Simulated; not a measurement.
## SrHfO3 (model cell, started as cubic perovskite with Hf in the octahedra), mode at q = (-0.5, -0.5, -0.5) of 186.9i cm⁻¹, pattern of space group no. 74: energy from the parent against largest atomic shift, fitted and tested on a withheld row

System: SrHfO3 (model cell, started as cubic perovskite with Hf in the octahedra), mode at q = (-0.5, -0.5, -0.5) of 186.9i cm⁻¹, pattern of space group no. 74, 2 Sr, 2 Hf and 6 O in the cell. Cell as run: a = 5.754, b = 5.754, c = 5.754 Å, angles 90.0, 60.0, 60.0°, 10 atoms. From the study “SrHfO3 (model cell, started as cubic perovskite with Hf in the octahedra): following an unstable mode”.

Method: DFT LDA, scalar-relativistic, plane waves, PAW; PAW set soft_1. Settings shared by all rows: cutoff 420 eV. Each path keeps the symmetry of its pattern, so a lower phase may lie along a pattern not tried. Spin-orbit coupling is left out, which can matter for the heavy elements here. The starting cell was built on a prototype and not taken from a measurement, so the phase need not exist.

The table, with one value held back:

```tsv
largest atomic shift (Å)	energy from the parent (meV/atom)
0	0.00
0.04	-0.66
0.08	-2.58
0.14	-7.63
0.22	-17.34
0.32	-30.92
0.45	?
0.6	-20.08
```

Q: What energy from the parent should the row at largest atomic shift = 0.45 Å hold? Fit a suitable law to the other rows.

**Law.** Measured from the parent, where it is zero, the energy is expanded in even powers of the amplitude, as for a mode whose two signs are alike. In symbols, E = c2 u² + c4 u⁴ + c6 u⁶, with energy from the parent in meV/atom.

**Fit.** Least squares on 6 rows gives c2 = -410.264, c4 = 1086.84 and c6 = -283.767.

```tsv
largest atomic shift (Å)	computed	fit	computed − fit
0.04	-0.66	-0.654	-0.006
0.08	-2.58	-2.581	0.001
0.14	-7.63	-7.626	-0.004
0.22	-17.34	-17.343	0.003
0.32	-30.92	-30.919	-0.001
0.6	-20.08	-20.080	0.000
```

The quadratic term is negative, so the parent is unstable along this mode; the fit's minimum lies at u = 0.453 Å, 40.9 meV/atom down.

**Prediction.** At largest atomic shift = 0.45 Å the law predicts -40.868 meV/atom. The computed value is -41.05 meV/atom, 0.182 below the prediction (0.4 % of it). The row lies between fitted rows, so this is an interpolation. The miss is 54 times the rms residual of the fit, 0.003.

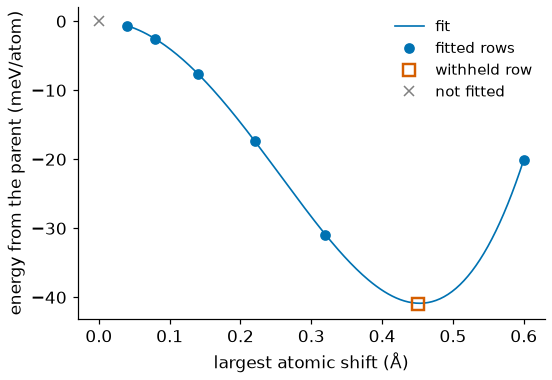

The rows, the fitted law and the withheld row.

Wall times in the study that this comes from, which may hold more runs than are used here (LDA, SrHfO3, cutoff 420 eV), all on 8 threads of Arm Neoverse V2, shared host:

| run | atoms | k-mesh | q-mesh | runs | wall time |
| --- | --- | --- | --- | --- | --- |
| SCF | 5 | 4×4×4 | – | 1 | 0.54 s |
| cell relaxation | 5 | 6×6×6 | – | 1 | 3.9 s |
| cell relaxation | 5 | 8×8×8 | – | 1 | 1.9 s |
| DFPT phonons | 5 | 8×8×8 | – | 1 | 42 s |
| DFPT phonons | 5 | 8×8×8 | 4×4×4 | 1 | 8.7 min |
| SCF | 10 | 6×6×6 | – | 24 | 1.6 to 5.3 s each |
| cell relaxation | 10 | 6×6×6 | – | 4 | 6.1 to 26 s each |
| DFPT phonons | 10 | 6×6×6 | – | 2 | 3.6 to 4.1 min each |

[Logs are printed without paths, hosts, clocks, repeated set-up lines and the standing remarks that a program may print on its own settings, such as how far it seeks lower states.]

[Hosts, paths, dates, database ids (printed as entryN), source tags and the programs' standing remarks are cut or masked in the printed files.]
